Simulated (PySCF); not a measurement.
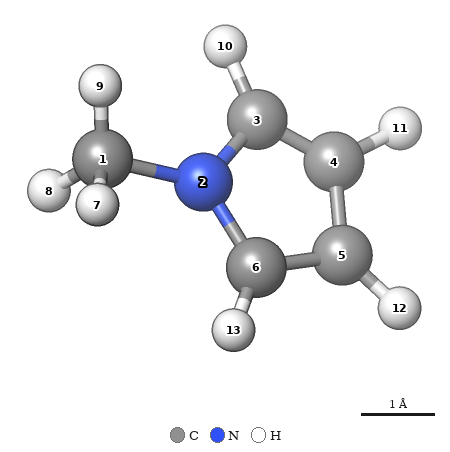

Starting structure of C5H7N. A ball-and-stick model, seen at a tilt.

The start comes from MMFF94s. Its atoms were then displaced at random by about 0.03 Å.

Method: PySCF 2.14.0, density-fitted response routines, PBE0-D3(BJ)/def2-SVP geometry optimisation, gas phase.

```xyz
13

C     1.9206   -0.0606    0.2640
N     0.4109   -0.0096    0.0515
C    -0.4141   -1.1267   -0.0066
C    -1.5577   -0.7140   -0.1908
C    -1.6667    0.6721   -0.2972
C    -0.3666    1.1283   -0.1227
H     2.1749    0.9417    0.7468
H     2.3811   -0.0409   -0.7449
H     2.1371   -0.8175    0.9359
H     0.0653   -2.1146    0.1651
H    -2.5411   -1.3857   -0.2303
H    -2.4988    1.3360   -0.4003
H    -0.0142    2.1394   -0.1484
```

### What does the optimiser find from here?

The energy falls by 31.8 kcal/mol in 8 geometry steps. The atom that moves furthest after the best rigid fit is H8 (0.14 Å). By element the largest moves are H 0.14 Å, C 0.11 Å, N 0.05 Å. Some distances before and after: C3–C4 1.230 → 1.380 Å, C4–H11 1.192 → 1.089 Å, C1–N2 1.525 → 1.439 Å, C1–H9 1.035 → 1.099 Å. Bond angles that change, for instance: H8–C1–H9 121.1° → 108.5°, C3–C4–C5 114.7° → 107.1°, C5–C4–H11 119.6° → 127.1°. The run took 34 s on 1 thread of Arm Neoverse V2 (shared host).

Step by step:

| step | E − E(0), kcal/mol |
| --- | --- |
| 0 | 0.00 |
| 1 | -25.29 |
| 2 | -27.76 |
| 3 | -29.93 |
| 4 | -29.85 |
| 5 | -31.54 |
| 6 | -31.77 |
| 7 | -31.79 |
| 8 | -31.79 |

Final geometry:

```xyz
13

C     1.8533    0.0107    0.2439
N     0.4218    0.0022    0.0941
C    -0.3575   -1.1201    0.0196
C    -1.6618   -0.7297   -0.2040
C    -1.6671    0.6892   -0.2693
C    -0.3655    1.1072   -0.0852
H     2.1777    0.9857    0.6312
H     2.3678   -0.1726   -0.7139
H     2.1649   -0.7619    0.9614
H     0.0790   -2.1105    0.1341
H    -2.5192   -1.3946   -0.2975
H    -2.5282    1.3359   -0.4261
H     0.0655    2.1064   -0.0663
```

The end point in the same view:

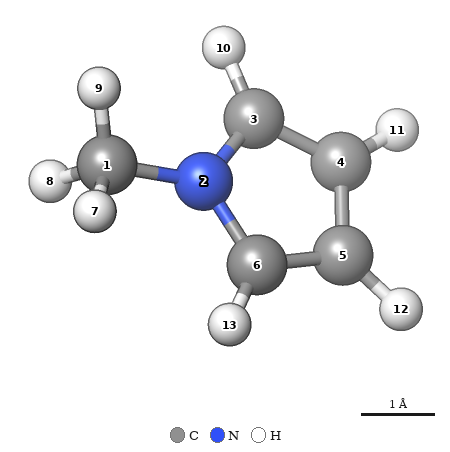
